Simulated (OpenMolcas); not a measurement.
# Mn²⁺ in SrF2: CASSCF and CASPT2 levels and susceptibility

Which state of Mn²⁺ lies lowest among these ligands, how large is the field, and what χT follows?

The numbers are computed with OpenMolcas 26.06 (state-averaged CASSCF and CASPT2, spin-orbit coupling by RASSI with atomic mean-field integrals), except any that are marked as measured or tabulated.

## Step 1: What is computed

| Quantity | Value |
| --- | --- |
| Species | Mn²⁺ (manganese, Z = 25, 23 electrons) |
| Basis | ANO-RCC-VTZP [6s5p3d2f1g], 171 functions with the ligands |
| Scalar Hamiltonian | DKH2, point nucleus |
| Inactive shells | 1s 2s 2p 3s 3p of the metal, and all ligand shells |
| Active space | 5 electrons in 5 orbitals (3d) |
| Some configurations of this space | 3d⁵ |
| Orbitals | optimised for each spin and parity, averaged over all roots |

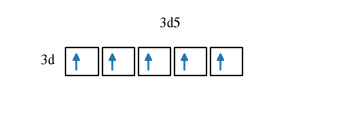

The shells outside the core, filled by Hund's rule for the drawing.

Mn²⁺ is taken with its 8 nearest fluoride ions at 2.51 Å, on the cation site of SrF2 (a = 5.796 Å). The rest of the host is ab initio model potentials to 7.6 Å and point charges beyond; the distance is set by hand, nothing relaxes, and no local charge compensation is placed. Ligand basis ANO-RCC-VDZP.

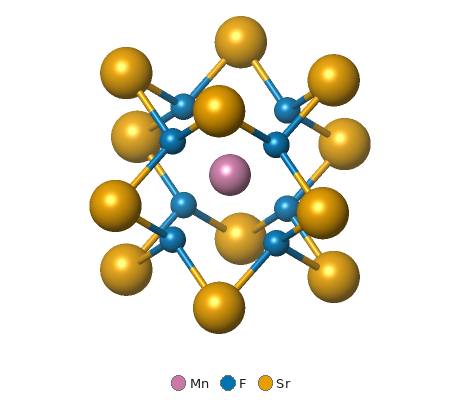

The cluster and the nearest host cations, which are model potentials (manganese pink, fluorine blue, strontium amber); what lies farther out is not drawn.

```xyz
21

Mn    0.0000    0.0000    0.0000
F     1.4491    1.4491    1.4491
F     1.4491    1.4491   -1.4491
F     1.4491   -1.4491    1.4491
F     1.4491   -1.4491   -1.4491
F    -1.4491    1.4491    1.4491
F    -1.4491    1.4491   -1.4491
F    -1.4491   -1.4491    1.4491
F    -1.4491   -1.4491   -1.4491
Sr    0.0000    2.8980   -2.8980
Sr    0.0000   -2.8980    2.8980
Sr    0.0000    2.8980    2.8980
Sr    0.0000   -2.8980   -2.8980
Sr    2.8980   -2.8980    0.0000
Sr   -2.8980    2.8980    0.0000
Sr    2.8980    0.0000   -2.8980
Sr   -2.8980    0.0000    2.8980
Sr    2.8980    0.0000    2.8980
Sr   -2.8980    0.0000   -2.8980
Sr    2.8980    2.8980    0.0000
Sr   -2.8980   -2.8980    0.0000
```

The work runs as a chain of OpenMolcas steps in one folder; each step below is one input file. Labels, J, g values, rates, χT and fits are worked out afterwards by a script from the matrices that RASSI stores.

## Step 2: GATEWAY and SEWARD: basis and integrals

Contents of a.inp:

```
&GATEWAY
Basis set
Mn.ANO-RCC-VTZP.
Mn1 0.0 0.0 0.0 Angstrom
End of basis
Basis set
F.ANO-RCC-VDZP.
L1 1.449149 1.449149 1.449149 Angstrom
L2 1.449149 1.449149 -1.449149 Angstrom
L3 1.449149 -1.449149 1.449149 Angstrom
L4 1.449149 -1.449149 -1.449149 Angstrom
End of basis
Basis set
Sr.EMB-AIMP.Pascual.0s.0s.ECP.SrF2.
PseudoCharge
* 21 symmetry-unique lattice sites within 7.6 angstrom
End of basis
Basis set
F.EMB-AIMP.Pascual.0s.0s.ECP.SrF2.
PseudoCharge
* 40 symmetry-unique lattice sites within 7.6 angstrom
End of basis
Symmetry
XYZ
AngMom=0.0 0.0 0.0
AMFI
RICD
XField
1348 Angstrom 0
* Evjen-weighted lattice charges
&SEWARD
```

On the command line:

```bash
$ OMP_NUM_THREADS=1 MOLCAS_MEM=2457 MOLCAS_PROJECT=a pymolcas a.inp > a.log
```

The log of the run:

```text
Basis set label: MN.ANO-RCC...6S5P3D2F1G.

      Electronic valence basis set:
      ------------------
      Associated Effective Charge  25.000000 au
      Associated Actual Charge     25.000000 au
      Nuclear Model: Point charge

      Shell  nPrim  nBasis  Cartesian Spherical Contaminant
         s      21       6        X
         p      15       5        X
         d      10       3                 X
         f       6       2                 X
         g       4       1                 X
                  Relativistic Douglas-Kroll-Hess integrals:
                    - DKH order of Hamiltonian: 2
                    - DKH order of Properties : 0
                  Atomic mean-field integrals
```

## Step 3: Reference wave functions, sextets, 1 root

Contents of a.inp:

```
&RASSCF
FileOrb=start.orb
Symmetry=1
Spin=6
nActEl=5 0 0
Inactive=23 26
Ras2=5 0
CIRoot=1 1 1
SDav=1
CIMx=300
Iter=150 100
PrWF=0.3
OrbListing=Nothing
MaxOrb=0
LevShft=1.0
>>> COPY $Project.JobIph JOB001
```

start.orb holds start orbitals that the driver prepared beforehand, or those of the step before.

The log of the run, cut to the lines that bear on the results:

```text
[...]
      Number of active orbitals                  5
[...]
      Spin quantum number                      2.5
[...]
      Active orbitals                            5   0
[...]
      Number of CSFs                             1
      Number of root(s) required                 1
[...]
      Convergence after 12 iterations
[...]
      Natural orbitals and occupation numbers for root  1
      sym 1:   1.000000   1.000000   1.000000   1.000000   1.000000
::    RASSCF root number  1 Total energy:  -1955.59318050
```

## Step 4: CASSCF: quartets, 24 roots

Contents of a.inp:

```
&RASSCF
FileOrb=start.orb
Symmetry=1
Spin=4
nActEl=5 0 0
Inactive=23 26
Ras2=5 0
CIRoot=24 24 1
SDav=24
CIMx=300
Iter=150 100
PrWF=0.3
OrbListing=Nothing
MaxOrb=0
LevShft=1.0
>>> COPY $Project.JobIph JOB002
```

The log of the run, cut to the lines that bear on the results:

```text
[...]
      Number of active orbitals                  5
[...]
      Spin quantum number                      1.5
[...]
      Active orbitals                            5   0
[...]
      Number of CSFs                            24
      Number of root(s) required                24
[...]
      Convergence after  8 iterations
[...]
      Natural orbitals and occupation numbers for root  1
      sym 1:   0.610584   1.215934   0.996710   0.780832   1.395940
      Natural orbitals and occupation numbers for root  2
      sym 1:   1.528645   0.475977   0.923638   0.989794   1.081945
      Natural orbitals and occupation numbers for root  3
      sym 1:   1.143605   0.982913   0.548331   0.857264   1.467887
::    RASSCF root number  1 Total energy:  -1955.45114093
::    RASSCF root number  2 Total energy:  -1955.45114093
::    RASSCF root number  3 Total energy:  -1955.45114093
[...]
::    RASSCF root number 21 Total energy:  -1955.34880088
::    RASSCF root number 22 Total energy:  -1955.34874067
::    RASSCF root number 23 Total energy:  -1955.34874067
::    RASSCF root number 24 Total energy:  -1955.34874067
```

## Step 5: CASSCF: doublets, 75 roots

Contents of a.inp:

```
&RASSCF
FileOrb=start.orb
Symmetry=1
Spin=2
nActEl=5 0 0
Inactive=23 26
Ras2=5 0
CIRoot=75 75 1
SDav=75
CIMx=300
Iter=150 100
PrWF=0.3
OrbListing=Nothing
MaxOrb=0
LevShft=1.0
>>> COPY $Project.JobIph JOB003
```

On the command line:

```bash
$ OMP_NUM_THREADS=1 MOLCAS_MEM=2457 MOLCAS_PROJECT=a pymolcas a.inp > a.log
```

The log of the run, cut to the lines that bear on the results:

```text
[...]
      Number of active orbitals                  5
[...]
      Spin quantum number                      0.5
[...]
      Active orbitals                            5   0
[...]
      Number of CSFs                            75
      Number of root(s) required                75
[...]
      Convergence after  8 iterations
[...]
      Natural orbitals and occupation numbers for root  1
      sym 1:   1.411212   0.581517   0.598716   0.981496   1.427059
      Natural orbitals and occupation numbers for root  2
      sym 1:   1.441885   0.601228   0.962318   0.610948   1.383621
      Natural orbitals and occupation numbers for root  3
      sym 1:   0.586191   0.992069   1.416209   0.578363   1.427167
::    RASSCF root number  1 Total energy:  -1955.39032871
::    RASSCF root number  2 Total energy:  -1955.39032871
::    RASSCF root number  3 Total energy:  -1955.39032871
[...]
::    RASSCF root number 27 Total energy:  -1955.34043962
::    RASSCF root number 28 Total energy:  -1955.34043962
::    RASSCF root number 29 Total energy:  -1955.33909227
::    RASSCF root number 30 Total energy:  -1955.33909227
```

## Step 6: RASSI: spin-orbit coupling between the states

Contents of a.inp:

```
&RASSI
NrOfJobIphs=3 1 24 75
1
1 2 3 4 5 6 7 8 9 10 11 12 13 14 15 16 17 18 19 20 21 22 23 24
1 2 3 4 5 6 7 8 9 10 11 12 13 14 15 16 17 18 19 20 21 22 23 24 25 26 27
28 29 30 31 32 33 34 35 36 37 38 39 40 41 42 43 44 45 46 47 48 49 50 51
52 53 54 55 56 57 58 59 60 61 62 63 64 65 66 67 68 69 70 71 72 73 74 75
IphNames
JOB001
JOB002
JOB003
EJob
SpinOrbit
DIPRint=1.0
SOCoupling=1000.0
Subsets=2
Property=9
'ANGMOM' 1 'ANGMOM' 2 'ANGMOM' 3 'MLTPL  1' 1 'MLTPL  1' 2 'MLTPL  1' 3
'AMFI' 1 'AMFI' 2 'AMFI' 3
SOProperty=3
'ANGMOM' 1 'ANGMOM' 2 'ANGMOM' 3
```

The log of the run, cut to the lines that bear on the results:

```text
SPIN-FREE ENERGIES:
  (Shifted by EMIN (a.u.) =      -1955.5931805050)
 SF State       Relative EMIN(au)   Rel lowest level(eV)    D:o, cm**(-1)
     1             0.0000000000        0.0000000000              0.0000
     2             0.1420395725        3.8650936693          31174.0828
     3             0.1420395731        3.8650936866          31174.0830
     4             0.1420395731        3.8650936866          31174.0830
     5             0.1452046480        3.9512197620          31868.7366
     6             0.1453943353        3.9563814151          31910.3681
     7             0.1453943353        3.9563814151          31910.3681
     8             0.1454070264        3.9567267575          31913.1535
     9             0.1454070264        3.9567267575          31913.1535
    10             0.1454070270        3.9567267739          31913.1536
[...]
Eigenvalues of complex Hamiltonian:
   -----------------------------------
  (Shifted by EMIN (a.u.) =      -1955.5931805050)
 SO State       Relative EMIN(au)   Rel lowest level(eV)    D:o, cm**(-1)
     1            -0.0000647677        0.0000000000              0.0000
     2            -0.0000647677        0.0000000018              0.0000
     3            -0.0000647677        0.0000000000              0.0000
     4            -0.0000647677        0.0000000018              0.0000
     5            -0.0000647677        0.0000000000              0.0000
     6            -0.0000647677        0.0000000000              0.0000
     7             0.1418735132        3.8623373846          31151.8519
     8             0.1418735132        3.8623373846          31151.8519
     9             0.1418989954        3.8630307927          31157.4446
    10             0.1418989954        3.8630307927          31157.4446
    11             0.1418989958        3.8630308012          31157.4447
[...]
```

Time for these steps: 55 s (1 thread of Arm Neoverse V2, shared host).

Spin-free states, with their symmetry labels:

| state | degeneracy | E (cm-1) | free-ion L (%) |
| --- | --- | --- | --- |
| 6A1 | 1 | 0 | S (100) |
| 4T1 | 3 | 31174 | G (89) |
| 4A1 | 1 | 31869 | G (100) |
| 4E | 2 | 31910 | G (100) |
| 4T2 | 3 | 31913 | G (99) |
| 4T1 | 3 | 37508 | P (89) |
| 4T2 | 3 | 39552 | D (99) |
| 4E | 2 | 39593 | D (100) |
| 2T2 | 3 | 44521 | I (90) |
| 2T1 | 3 | 44918 | I (95) |
| 2A2 | 1 | 44961 | I (94) |
| 2T2 | 3 | 45229 | I (97) |
| 2A1 | 1 | 45322 | I (100) |
| 2E | 2 | 45372 | I (99) |
| 2T2 | 3 | 49898 | D (63) |
| 2E | 2 | 51187 | D (92) |
| 2T1 | 3 | 52268 | F (94) |
| 2A2 | 1 | 52895 | F (94) |
| 4A2 | 1 | 52979 | F (100) |
| 2T2 | 3 | 53299 | F (58) |
| 4T2 | 3 | 53635 | F (98) |
| 4T1 | 3 | 53648 | F (100) |
| 2T1 | 3 | 55470 | H (91) |
| 2E | 2 | 55766 | H (73) |

With spin-orbit coupling:

```json
{"E (cm-1)": "0.0", "Degeneracy": "6", "Label": "", "2S+1": "6", "g": ""}
{"E (cm-1)": "31152", "Degeneracy": "2", "Label": "Γ6", "2S+1": "4", "g": "2.94 2.94 2.94"}
{"E (cm-1)": "31157", "Degeneracy": "4", "Label": "Γ8", "2S+1": "4", "g": ""}
{"E (cm-1)": "31182", "Degeneracy": "2", "Label": "Γ7", "2S+1": "4", "g": "2.40 2.40 2.40"}
{"E (cm-1)": "31187", "Degeneracy": "4", "Label": "Γ8", "2S+1": "4", "g": ""}
{"E (cm-1)": "31867", "Degeneracy": "4", "Label": "Γ8", "2S+1": "4", "g": ""}
{"E (cm-1)": "31882", "Degeneracy": "2", "Label": "Γ6", "2S+1": "4", "g": "1.67 1.67 1.67"}
{"E (cm-1)": "31890", "Degeneracy": "4", "Label": "Γ8", "2S+1": "4", "g": ""}
{"E (cm-1)": "31904", "Degeneracy": "2", "Label": "Γ7", "2S+1": "4", "g": "2.59 2.59 2.59"}
{"E (cm-1)": "31905", "Degeneracy": "4", "Label": "Γ8", "2S+1": "4", "g": ""}
{"E (cm-1)": "31923", "Degeneracy": "2", "Label": "Γ6", "2S+1": "4", "g": "3.92 3.92 3.92"}
{"E (cm-1)": "31936", "Degeneracy": "4", "Label": "Γ8", "2S+1": "4", "g": ""}
{"E (cm-1)": "31941", "Degeneracy": "2", "Label": "Γ7", "2S+1": "4", "g": "2.34 2.34 2.34"}
{"E (cm-1)": "37400", "Degeneracy": "6", "Label": "", "2S+1": "4", "g": ""}
{"E (cm-1)": "37436", "Degeneracy": "4", "Label": "Γ8", "2S+1": "4", "g": ""}
{"E (cm-1)": "37487", "Degeneracy": "2", "Label": "Γ6", "2S+1": "4", "g": "2.68 2.68 2.68"}
{"E (cm-1)": "39461", "Degeneracy": "2", "Label": "Γ7", "2S+1": "4", "g": "4.26 4.26 4.26"}
{"E (cm-1)": "39547", "Degeneracy": "4", "Label": "Γ8", "2S+1": "4", "g": ""}
{"E (cm-1)": "39600", "Degeneracy": "2", "Label": "Γ6", "2S+1": "4", "g": "0.83 0.83 0.83"}
{"E (cm-1)": "39634", "Degeneracy": "2", "Label": "Γ6", "2S+1": "4", "g": "2.49 2.49 2.49"}
{"E (cm-1)": "39644", "Degeneracy": "4", "Label": "Γ8", "2S+1": "4", "g": ""}
{"E (cm-1)": "39676", "Degeneracy": "2", "Label": "Γ7", "2S+1": "4", "g": "2.30 2.30 2.30"}
{"E (cm-1)": "39696", "Degeneracy": "4", "Label": "Γ8", "2S+1": "4", "g": ""}
{"E (cm-1)": "44448", "Degeneracy": "4", "Label": "Γ8", "2S+1": "2", "g": ""}
```

The table of states holds 24 of 43 computed; the rest, higher up, is left out. Principal g values are given for doublets only; a zero marks a field direction without first-order Zeeman splitting.

Powder χT (cm³ K/mol): 4.39 at 2 K, 4.39 at 5 K, 4.39 at 10 K, 4.39 at 20 K, 4.39 at 50 K, 4.39 at 100 K, 4.39 at 150 K, 4.39 at 200 K, 4.39 at 250 K, 4.39 at 300 K.

A ligand-field fit to the states below 45000 cm-1 gives 10Dq = -2211 cm-1, B = 1115 cm-1 and C = 4133 cm-1 (C/B = 3.71), with a deviation of 54 cm-1.

The orbitals of the open shell are 98 to 99 % metal; the Mulliken charge of the metal is +1.69 e.

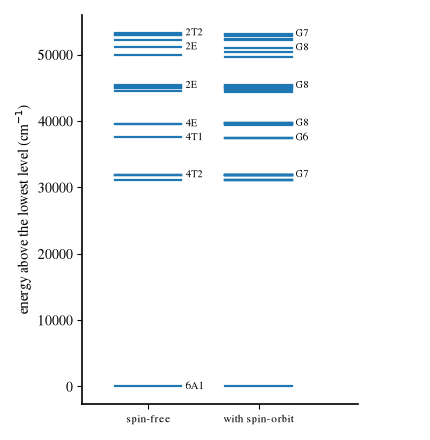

The states in the field without (left) and with (right) spin-orbit coupling.

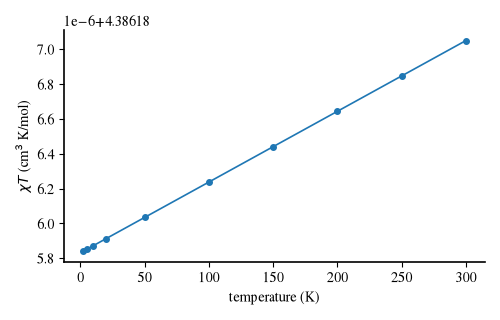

χT against temperature.

[end of part 1 of 2]
